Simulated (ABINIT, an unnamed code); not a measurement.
# Quasiparticle gap of MgH2 (P4_2/mnm) in ABINIT, part 2 of 3

Aim: the G0W0 gap of MgH2 (P4_2/mnm) on PBE, step by step.

ABINIT 10.8.3; PBE and many-body steps on it, plane waves. Known limits of the many-body steps: not at the basis limit; coarse k mesh.

So far. Step 2 (Ground state): The gap is indirect, with the least direct gap 0.77 eV higher.

## (3) Bands along the symmetry lines

Level of this step: DFT, PBE, plane waves, norm-conserving pseudopotentials (ABINIT).

The cheap functional maps the bands first; the places of the edges decide which points the dearer methods must see.

The input, run.abi:

```
acell 3*1.0 Angstrom
rprim 
  4.516800000000 0.000000000000 0.000000000000
  0.000000000000 4.516800000000 0.000000000000
  0.000000000000 0.000000000000 3.020500000000
ntypat 2
znucl 12 1
natom 6
typat 1 1 2 2 2 2
xred 
  0.000000000000 0.000000000000 0.000000000000
  0.500000000000 0.500000000000 0.500000000000
  0.306000000000 0.306000000000 0.000000000000
  0.194000000000 0.806000000000 0.500000000000
  0.694000000000 0.694000000000 0.000000000000
  0.806000000000 0.194000000000 0.500000000000
pp_dirpath "pseudos"
pseudos "Mg.upf, H.upf"
ecut 38
iscf -2
irdden 1
kptopt 0
nkpt 75
kpt 
  0.00000000 0.00000000 0.00000000
  0.00000000 0.06250000 0.00000000
  0.00000000 0.12500000 0.00000000
  0.00000000 0.18750000 0.00000000
  0.00000000 0.25000000 0.00000000
  0.00000000 0.31250000 0.00000000
  0.00000000 0.37500000 0.00000000
  0.00000000 0.43750000 0.00000000
  0.00000000 0.50000000 0.00000000
  0.06250000 0.50000000 0.00000000
  0.12500000 0.50000000 0.00000000
  0.18750000 0.50000000 0.00000000
  0.25000000 0.50000000 0.00000000
  0.31250000 0.50000000 0.00000000
  0.37500000 0.50000000 0.00000000
  0.43750000 0.50000000 0.00000000
  0.50000000 0.50000000 0.00000000
  0.43750000 0.43750000 0.00000000
  0.37500000 0.37500000 0.00000000
  0.31250000 0.31250000 0.00000000
  0.25000000 0.25000000 0.00000000
  0.18750000 0.18750000 0.00000000
  0.12500000 0.12500000 0.00000000
  0.06250000 0.06250000 0.00000000
  0.00000000 0.00000000 0.00000000
  0.00000000 0.00000000 0.06250000
  0.00000000 0.00000000 0.12500000
  0.00000000 0.00000000 0.18750000
  0.00000000 0.00000000 0.25000000
  0.00000000 0.00000000 0.31250000
  0.00000000 0.00000000 0.37500000
  0.00000000 0.00000000 0.43750000
  0.00000000 0.00000000 0.50000000
  0.00000000 0.06250000 0.50000000
  0.00000000 0.12500000 0.50000000
  0.00000000 0.18750000 0.50000000
  0.00000000 0.25000000 0.50000000
  0.00000000 0.31250000 0.50000000
  0.00000000 0.37500000 0.50000000
  0.00000000 0.43750000 0.50000000
  0.00000000 0.50000000 0.50000000
  0.06250000 0.50000000 0.50000000
  0.12500000 0.50000000 0.50000000
  0.18750000 0.50000000 0.50000000
  0.25000000 0.50000000 0.50000000
  0.31250000 0.50000000 0.50000000
  0.37500000 0.50000000 0.50000000
  0.43750000 0.50000000 0.50000000
  0.50000000 0.50000000 0.50000000
  0.43750000 0.43750000 0.50000000
  0.37500000 0.37500000 0.50000000
  0.31250000 0.31250000 0.50000000
  0.25000000 0.25000000 0.50000000
  0.18750000 0.18750000 0.50000000
  0.12500000 0.12500000 0.50000000
  0.06250000 0.06250000 0.50000000
  0.00000000 0.00000000 0.50000000
  0.00000000 0.50000000 0.00000000
  0.00000000 0.50000000 0.06250000
  0.00000000 0.50000000 0.12500000
  0.00000000 0.50000000 0.18750000
  0.00000000 0.50000000 0.25000000
  0.00000000 0.50000000 0.31250000
  0.00000000 0.50000000 0.37500000
  0.00000000 0.50000000 0.43750000
  0.00000000 0.50000000 0.50000000
  0.50000000 0.50000000 0.00000000
  0.50000000 0.50000000 0.06250000
  0.50000000 0.50000000 0.12500000
  0.50000000 0.50000000 0.18750000
  0.50000000 0.50000000 0.25000000
  0.50000000 0.50000000 0.31250000
  0.50000000 0.50000000 0.37500000
  0.50000000 0.50000000 0.43750000
  0.50000000 0.50000000 0.50000000
istwfk *1
nband 19
nbdbuf 2
tolwfr 1e-08
nstep 40
prtwf 0
prtvol 0
indata_prefix "in"
outdata_prefix "out"
tmpdata_prefix "tmp"
```

The run is started by

```
OMP_NUM_THREADS=1 mpirun -n 8 abinit run.abi > log
```

Numbers of over 12 decimals in the logs are rounded to 6 here.

The log of the run:

```text
.Version 10.8.3 of ABINIT. v10.8.2 released Aug 2026.

 Symmetries : space group P4_2/m n m (#136); Bravais tP (primitive tetrag.)
[... echo of the input left out ...]
== DATASET  1 ==================================================================
-   mpi_nproc: 8, omp_nthreads: 1 (-1 if OMP is not activated)

--- !DatasetInfo
iteration_state: {dtset: 1, }
dimensions: {natom: 6, nkpt: 75, mband: 19, nsppol: 1, nspinor: 1, nspden: 1, mpw: 4696, }
cutoff_energies: {ecut:  38.0, pawecutdg:  -1.0, }
electrons: {nelect:   2.40000000E+01, charge:   0.00000000E+00, occopt:   1.00000000E+00, tsmear:   1.00000000E-02, }

 Real(R)+Recip(G) space primitive vectors, cartesian coordinates (Bohr,Bohr^-1):
 R(1)=  8.5355150  0.0000000  0.0000000  G(1)=  0.1171575  0.0000000  0.0000000
 R(2)=  0.0000000  8.5355150  0.0000000  G(2)=  0.0000000  0.1171575  0.0000000
 R(3)=  0.0000000  0.0000000  5.7079178  G(3)=  0.0000000  0.0000000  0.1751952
 Unit cell volume ucvol=  4.1585044E+02 bohr^3
 Angles (23,13,12)=  9.00000000E+01  9.00000000E+01  9.00000000E+01 degrees

 getcut: wavevector=  0.0000  0.0000  0.0000  ngfft=  48  48  32
         ecut(hartree)=     38.000   => boxcut(ratio)=   2.02030

--- Pseudopotential description ------------------------------------------------
- Mg Generated using ONCVPSP code by D. R. Hamann
- 12.00000  10.00000  171031                  znucl, zion, pspdat
12 -101130 1 -1 1510                          pspcod,pspxc,lmax,lloc,mmax
     nproj     2     2
  pspatm : epsatm=    9.22893308
         --- l  ekb(1:nproj) -->
             0    2.250005   -0.808630
             1   -6.469357   -2.503313
 pspatm: atomic psp has been read  and splines computed

- H Generated using ONCVPSP code by D. R. Hamann
-  1.00000   1.00000  171031                  znucl, zion, pspdat
12 -101130 1 -1 1166                          pspcod,pspxc,lmax,lloc,mmax
     nproj     2     1
  pspatm : epsatm=    0.36186929
         --- l  ekb(1:nproj) -->
             0   -1.701123   -0.534484
             1   -0.503321
 pspatm: atomic psp has been read  and splines computed

--------------------------------------------------------------------------------

================================================================================
 prteigrs : about to open file out_EIG
 Non-SCF case, kpt    1 (  0.00000  0.00000  0.00000), residuals and eigenvalues=
  1.90E-09  1.82E-09  1.41E-09  5.53E-09  1.66E-09  4.14E-09  1.23E-09  4.50E-09
  5.70E-09  7.48E-10  3.52E-09  2.40E-09  3.38E-09  9.32E-09  3.34E-09  7.57E-09
[...]
-2.6905E+00 -2.6904E+00 -1.4698E+00 -1.4698E+00 -1.4690E+00 -1.4690E+00
 -1.4681E+00 -1.4680E+00 -2.1923E-01 -3.5928E-02 -3.5928E-02 -1.4231E-03
  1.9137E-01  2.0386E-01  3.5151E-01  3.5151E-01  4.1956E-01  4.2899E-01
  4.6543E-01
 Non-SCF case, kpt    2 (  0.00000  0.06250  0.00000), residuals and eigenvalues=
[...]
Non-SCF case, kpt   74 (  0.50000  0.50000  0.43750), residuals and eigenvalues=
[...]
5.3403E-01
 Non-SCF case, kpt   75 (  0.50000  0.50000  0.50000), residuals and eigenvalues=
[...]
-1.4689E+00 -1.4689E+00 -5.3121E-02 -5.3121E-02 -1.7354E-02 -1.7354E-02
  1.5791E-01  1.5791E-01  1.7039E-01  1.7039E-01  4.9203E-01  4.9203E-01
  5.4006E-01

--- !ResultsGS
iteration_state: {dtset: 1, }
comment   : Summary of ground state results
lattice_vectors:
- [  8.5355150,   0.0000000,   0.0000000, ]
- [  0.0000000,   8.5355150,   0.0000000, ]
- [  0.0000000,   0.0000000,   5.7079178, ]
lattice_lengths: [   8.53551,    8.53551,    5.70792, ]
lattice_angles: [ 90.000,  90.000,  90.000, ] # degrees, (23, 13, 12)
lattice_volume:   4.1585044E+02
convergence: {deltae:  0.000E+00, res2:  0.000E+00, residm:  9.977E-09, diffor:  0.000E+00, }
etotal    :  -1.21164268E+02
entropy   :   0.00000000E+00
fermie    :   1.47601763E-02
cartesian_stress_tensor: null
pressure_GPa: null
xred      :
- [  0.0000E+00,   0.0000E+00,   0.0000E+00, Mg]
- [  5.0000E-01,   5.0000E-01,   5.0000E-01, Mg]
- [  3.0600E-01,   3.0600E-01,   0.0000E+00,  H]
- [  1.9400E-01,   8.0600E-01,   5.0000E-01,  H]
- [  6.9400E-01,   6.9400E-01,   0.0000E+00,  H]
- [  8.0600E-01,   1.9400E-01,   5.0000E-01,  H]
cartesian_forces: null
force_length_stats: {min: null, max: null, mean: null, }

 Integrated electronic density in atomic spheres:
 ------------------------------------------------
 Atom  Sphere_radius  Integrated_density
[...]
================================================================================

 ----iterations are completed or convergence reached----

 Mean square residual over all n,k,spin=   38.705E-10; max=  99.769E-10
 reduced coordinates (array xred) for    6 atoms
[...]
cartesian coordinates (angstrom) at end:
    1      0.000000     0.000000     0.000000
    2      2.258400     2.258400     1.510250
    3      1.382141     1.382141     0.000000
    4      0.876259     3.640541     1.510250
    5      3.134659     3.134659     0.000000
    6      3.640541     0.876259     1.510250
 length scales=  1.889726125908  1.889726125908  1.889726125908 bohr
              =  1.000000000000  1.000000000000  1.000000000000 angstroms
 prteigrs : about to open file out_EIG
 Eigenvalues (hartree) for nkpt=  75  k points:
 kpt#   1, nband= 19, wtk=  1.00000, kpt=  0.0000  0.0000  0.0000 (reduced coord)
[...]
kpt#   2, nband= 19, wtk=  1.00000, kpt=  0.0000  0.0625  0.0000 (reduced coord)
[...]
kpt#   3, nband= 19, wtk=  1.00000, kpt=  0.0000  0.1250  0.0000 (reduced coord)
[...]
kpt#  74, nband= 19, wtk=  1.00000, kpt=  0.5000  0.5000  0.4375 (reduced coord)
[...]
0.48732    0.48732    0.53403
 kpt#  75, nband= 19, wtk=  1.00000, kpt=  0.5000  0.5000  0.5000 (reduced coord)
  -2.69036   -2.69036   -1.46959   -1.46959   -1.46930   -1.46930   -1.46891   -1.46891
  -0.05312   -0.05312   -0.01735   -0.01735    0.15791    0.15791    0.17039    0.17039
   0.49203    0.49203    0.54006

== END DATASET(S) ==============================================================
================================================================================

 -outvars: echo values of variables after computation  --------
            nband          19
             nkpt          75
          spgroup         136
 [... the other variables as echoed above ...]

 Calculation completed.
```

Numbers from this step:

- gap: 3.756 eV
- k of the valence top: 0, 0.25, 0
- k of the conduction bottom: 0.375, 0.375, 0.5
- least direct gap: 4.523 eV

The gap is 3.756 eV, −0.139 eV from the run before at this level.

Electronic bands along the path, in eV, zero at the top of the highest filled band:

| point | band 9 | band 10 | band 11 | band 12 | band 13 | band 14 | band 15 | band 16 |
| --- | --- | --- | --- | --- | --- | --- | --- | --- |
| Γ | -6.37 | -1.38 | -1.38 | -0.44 | 4.81 | 5.15 | 9.16 | 9.16 |
| X | -4.76 | -4.76 | -0.45 | -0.45 | 5.38 | 5.38 | 10.13 | 10.13 |
| M | -3.71 | -3.71 | -2.65 | -2.65 | 9.11 | 9.11 | 9.16 | 9.16 |
| Γ | -6.37 | -1.38 | -1.38 | -0.44 | 4.81 | 5.15 | 9.16 | 9.16 |
| Z | -2.96 | -2.96 | -0.02 | -0.02 | 6.29 | 6.29 | 6.86 | 6.86 |
| R | -2.23 | -2.23 | -1.01 | -1.01 | 5.20 | 5.20 | 6.87 | 6.87 |
| A | -1.85 | -1.85 | -0.87 | -0.87 | 3.90 | 3.90 | 4.23 | 4.23 |
| Z | -2.96 | -2.96 | -0.02 | -0.02 | 6.29 | 6.29 | 6.86 | 6.86 |
| jump to X | -4.76 | -4.76 | -0.45 | -0.45 | 5.38 | 5.38 | 10.13 | 10.13 |
| R | -2.23 | -2.23 | -1.01 | -1.01 | 5.20 | 5.20 | 6.87 | 6.87 |
| jump to M | -3.71 | -3.71 | -2.65 | -2.65 | 9.11 | 9.11 | 9.16 | 9.16 |
| A | -1.85 | -1.85 | -0.87 | -0.87 | 3.90 | 3.90 | 4.23 | 4.23 |

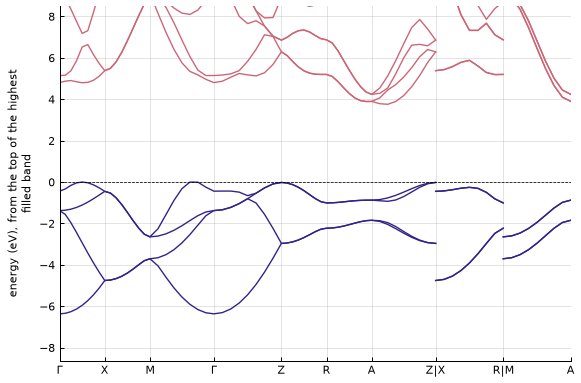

Electronic bands along the path; lines of filled and empty bands in two colours.

## (4) Empty states on the mesh, 4×4×4 mesh, 105 bands

The sums over transitions need many empty states on a uniform mesh; this step solves for them.

The input, run.abi:

```
acell 3*1.0 Angstrom
rprim 
  4.516800000000 0.000000000000 0.000000000000
  0.000000000000 4.516800000000 0.000000000000
  0.000000000000 0.000000000000 3.020500000000
ntypat 2
znucl 12 1
natom 6
typat 1 1 2 2 2 2
xred 
  0.000000000000 0.000000000000 0.000000000000
  0.500000000000 0.500000000000 0.500000000000
  0.306000000000 0.306000000000 0.000000000000
  0.194000000000 0.806000000000 0.500000000000
  0.694000000000 0.694000000000 0.000000000000
  0.806000000000 0.194000000000 0.500000000000
pp_dirpath "pseudos"
pseudos "Mg.upf, H.upf"
ecut 38
ngkpt 4 4 4
nshiftk 1
shiftk 0 0 0
kptopt 1
chksymbreak 0
iscf -2
irdden 1
istwfk *1
nband 105
nbdbuf 8
tolwfr 1e-09
nstep 60
prtvol 0
indata_prefix "in"
outdata_prefix "out"
tmpdata_prefix "tmp"
```

The log of the run:

```text
.Version 10.8.3 of ABINIT. v10.8.2 released Aug 2026.

 Symmetries : space group P4_2/m n m (#136); Bravais tP (primitive tetrag.)
[... echo of the input left out ...]
== DATASET  1 ==================================================================
-   mpi_nproc: 8, omp_nthreads: 1 (-1 if OMP is not activated)

--- !DatasetInfo
iteration_state: {dtset: 1, }
dimensions: {natom: 6, nkpt: 18, mband: 105, nsppol: 1, nspinor: 1, nspden: 1, mpw: 4696, }
cutoff_energies: {ecut:  38.0, pawecutdg:  -1.0, }
electrons: {nelect:   2.40000000E+01, charge:   0.00000000E+00, occopt:   1.00000000E+00, tsmear:   1.00000000E-02, }

 Real(R)+Recip(G) space primitive vectors, cartesian coordinates (Bohr,Bohr^-1):
 R(1)=  8.5355150  0.0000000  0.0000000  G(1)=  0.1171575  0.0000000  0.0000000
 R(2)=  0.0000000  8.5355150  0.0000000  G(2)=  0.0000000  0.1171575  0.0000000
 R(3)=  0.0000000  0.0000000  5.7079178  G(3)=  0.0000000  0.0000000  0.1751952
 Unit cell volume ucvol=  4.1585044E+02 bohr^3
 Angles (23,13,12)=  9.00000000E+01  9.00000000E+01  9.00000000E+01 degrees

 getcut: wavevector=  0.0000  0.0000  0.0000  ngfft=  48  48  32
         ecut(hartree)=     38.000   => boxcut(ratio)=   2.02030

--- Pseudopotential description ------------------------------------------------
- Mg Generated using ONCVPSP code by D. R. Hamann
- 12.00000  10.00000  171031                  znucl, zion, pspdat
12 -101130 1 -1 1510                          pspcod,pspxc,lmax,lloc,mmax
     nproj     2     2
  pspatm : epsatm=    9.22893308
         --- l  ekb(1:nproj) -->
             0    2.250005   -0.808630
             1   -6.469357   -2.503313
 pspatm: atomic psp has been read  and splines computed

- H Generated using ONCVPSP code by D. R. Hamann
-  1.00000   1.00000  171031                  znucl, zion, pspdat
12 -101130 1 -1 1166                          pspcod,pspxc,lmax,lloc,mmax
     nproj     2     1
  pspatm : epsatm=    0.36186929
         --- l  ekb(1:nproj) -->
             0   -1.701123   -0.534484
             1   -0.503321
 pspatm: atomic psp has been read  and splines computed

--------------------------------------------------------------------------------

================================================================================
 prteigrs : about to open file out_EIG
 Non-SCF case, kpt    1 (  0.00000  0.00000  0.00000), residuals and eigenvalues=
  4.99E-10  5.81E-10  1.77E-10  1.39E-10  1.16E-10  2.03E-10  2.36E-10  2.11E-10
  2.23E-10  2.96E-11  3.55E-10  7.09E-10  2.44E-10  6.49E-10  3.41E-11  4.62E-10
  4.46E-10  7.89E-10  2.33E-10  3.80E-11  3.72E-10  9.65E-10  3.03E-10  5.63E-10
[...]
1.85E-05
 -2.6905E+00 -2.6904E+00 -1.4698E+00 -1.4698E+00 -1.4690E+00 -1.4690E+00
 -1.4681E+00 -1.4680E+00 -2.1923E-01 -3.5928E-02 -3.5928E-02 -1.4231E-03
  1.9137E-01  2.0386E-01  3.5151E-01  3.5151E-01  4.1956E-01  4.2899E-01
[...]
2.4617E+00  2.4617E+00  2.4799E+00  2.4933E+00  2.5003E+00  2.5037E+00
  2.5037E+00  2.5094E+00  2.5094E+00  2.5962E+00  2.5962E+00  2.6068E+00
[...]
prteigrs : prtvol=0 or 1, do not print more k-points.

--- !ResultsGS
iteration_state: {dtset: 1, }
comment   : Summary of ground state results
lattice_vectors:
- [  8.5355150,   0.0000000,   0.0000000, ]
- [  0.0000000,   8.5355150,   0.0000000, ]
- [  0.0000000,   0.0000000,   5.7079178, ]
lattice_lengths: [   8.53551,    8.53551,    5.70792, ]
lattice_angles: [ 90.000,  90.000,  90.000, ] # degrees, (23, 13, 12)
lattice_volume:   4.1585044E+02
convergence: {deltae:  0.000E+00, res2:  0.000E+00, residm:  9.956E-10, diffor:  0.000E+00, }
etotal    :  -1.21164268E+02
entropy   :   0.00000000E+00
fermie    :   1.47601763E-02
cartesian_stress_tensor: null
pressure_GPa: null
xred      :
- [  0.0000E+00,   0.0000E+00,   0.0000E+00, Mg]
- [  5.0000E-01,   5.0000E-01,   5.0000E-01, Mg]
- [  3.0600E-01,   3.0600E-01,   0.0000E+00,  H]
- [  1.9400E-01,   8.0600E-01,   5.0000E-01,  H]
- [  6.9400E-01,   6.9400E-01,   0.0000E+00,  H]
- [  8.0600E-01,   1.9400E-01,   5.0000E-01,  H]
cartesian_forces: null
force_length_stats: {min: null, max: null, mean: null, }

 Integrated electronic density in atomic spheres:
 ------------------------------------------------
 Atom  Sphere_radius  Integrated_density
[...]
================================================================================

 ----iterations are completed or convergence reached----

 Mean square residual over all n,k,spin=   35.359E-11; max=  99.564E-11
 reduced coordinates (array xred) for    6 atoms
[...]
0.694000000000      0.694000000000      0.000000000000
       0.806000000000      0.194000000000      0.500000000000

 cartesian coordinates (angstrom) at end:
    1      0.000000     0.000000     0.000000
    2      2.258400     2.258400     1.510250
    3      1.382141     1.382141     0.000000
    4      0.876259     3.640541     1.510250
    5      3.134659     3.134659     0.000000
    6      3.640541     0.876259     1.510250
 length scales=  1.889726125908  1.889726125908  1.889726125908 bohr
              =  1.000000000000  1.000000000000  1.000000000000 angstroms
 prteigrs : about to open file out_EIG
 Eigenvalues (hartree) for nkpt=  18  k points:
 kpt#   1, nband=105, wtk=  0.01563, kpt=  0.0000  0.0000  0.0000 (reduced coord)
[...]
2.37187    2.43689    2.46175    2.46175    2.47988    2.49335    2.50026    2.50371
   2.50371    2.50938    2.50938    2.59618    2.59622    2.60682    2.61692    2.61997
   2.63346
 prteigrs : prtvol=0 or 1, do not print more k-points.

== END DATASET(S) ==============================================================
================================================================================

 -outvars: echo values of variables after computation  --------
            nband         105
             nkpt          18
          spgroup         136
 [... the other variables as echoed above ...]

 Calculation completed.
```

Numbers from this step:

| Quantity | Value |
| --- | --- |
| gap | 3.895 eV |
| k of the valence top | 0.25, 0, 0 |
| k of the conduction bottom | 0.5, 0.5, 0.5 |
| least direct gap | 4.666 eV |
| k points computed | 18 |
| lowest point of the top converged band, above the valence top | 62.7255 eV |

On this mesh the gap is 3.895 eV.

[end of part 2 of 3]

[Paths, hosts, dates, memory and timing lines, banners, echoed tables and standing remarks are left out of the program output.]

[Logs are printed without paths, hosts, clocks, repeated set-up lines and the standing remarks that a program may print on its own settings, such as how far it seeks lower states.]

[Runs of the session that timed out or met a known fault of the program may be left out.]

[Hosts, paths, dates, database ids (printed as entryN), source tags and the programs' standing remarks are cut or masked in the printed files.]

[G0W0 gaps are taken among the corrected bands and points alone; a level outside them can change the order at an edge.]

[Where the unnamed code stands beside ABINIT at settings called matched, ABINIT's density can come from a denser mesh and the files from another edition; pairs whose starting gaps differed by over 0.03 eV were left out, so agreement reads better than it is.]
